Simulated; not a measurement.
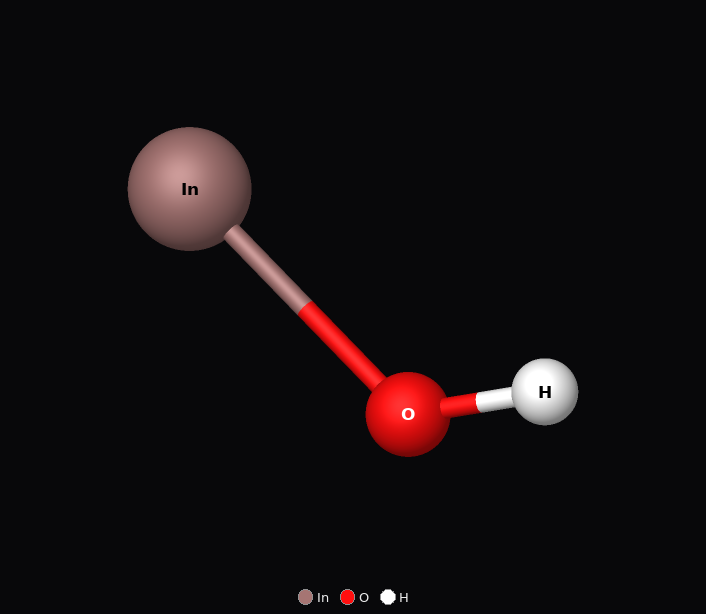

Sticks follow a distance rule. Harmonic vibrations computed with RKS PBE0-D4/def2-TZVP, core potentials on In at a stationary point of the same level.

Minimum or transition state?

Answer. A minimum: no imaginary frequency, and the lowest mode lies at 427 cm⁻¹.

List the wavenumbers.

Answer. 3 modes: 427, 550, 3906 cm⁻¹.

Timing: the PBE0-D4/def2-TZVP vibrational analysis behind this (3 atoms in its input) needed 4.6 s on 4 threads of Arm Neoverse V2. The host was shared with other jobs. The program was a development build.
